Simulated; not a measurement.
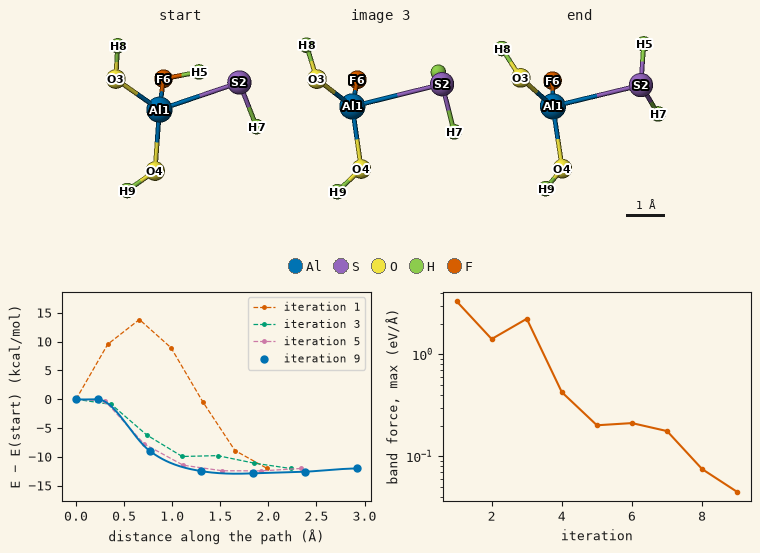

A search for the minimum-energy path of AlH$_{4}$SO$_{2}$F by the nudged elastic band. Images are numbered from 0 (start) to 6 (end). The plot follows the band through its iterations. Style: ball-and-stick. Shown from a free direction.

Theory: RKS PBE0-D4/def2-SVP. Settings: 5 movable images; climbing image.

### Judge this run.

The run is converged, with reservations. The band converged in 9 iterations. The largest component of the band force went from 3.3 to 0.045 eV/Å. The largest force component is 0.20 eV/Å at the start and 0.35 eV/Å at the end; unless such forces sit on atoms held in place, that end is no minimum, and the barrier measured from it can be far off. The first iteration put the highest image at 13.8 kcal/mol. There is no barrier: the inner images dip to −12.9 kcal/mol relative to the start, below both ends (the end lies at −12.0 kcal/mol), so the ends aren't minima along this motion.

The run behind this (9 atoms in its input) took 98 s of wall time on 4 threads of Arm Neoverse V1. Command: `dft run in.yaml --threads 4 --pin off --events-out ev --progress --plain --max-ram 9574MiB`. The host was shared, so the time is rough. The program was a development build.
